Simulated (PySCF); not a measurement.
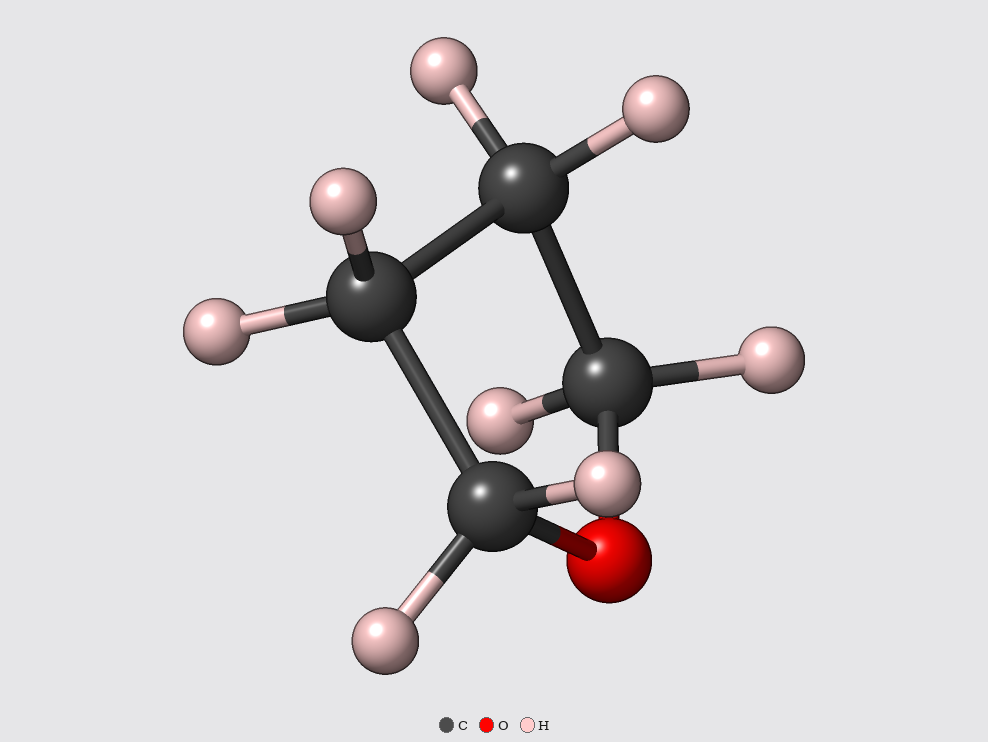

The picture comes from a calculation with PySCF.

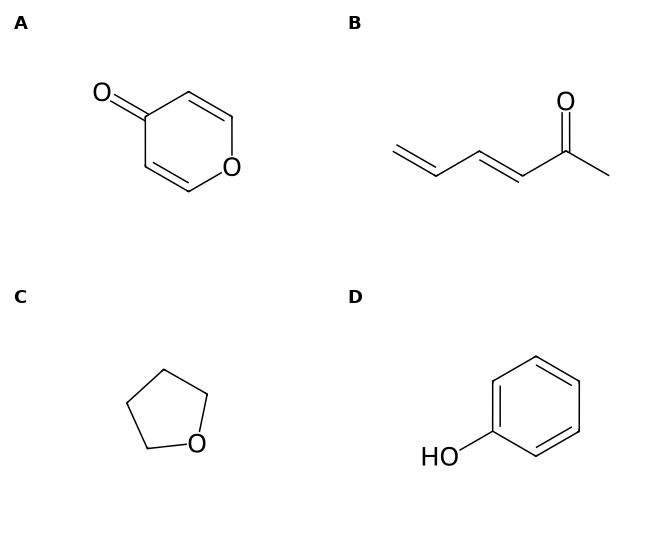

The first picture shows one of the molecules drawn in the second. Which?

C, `C1CCOC1`.

Cost: 4 timed runs behind this (inputs of 11 to 15 atoms) took 17 to 38 s of wall time each, on one thread (processor not recorded).
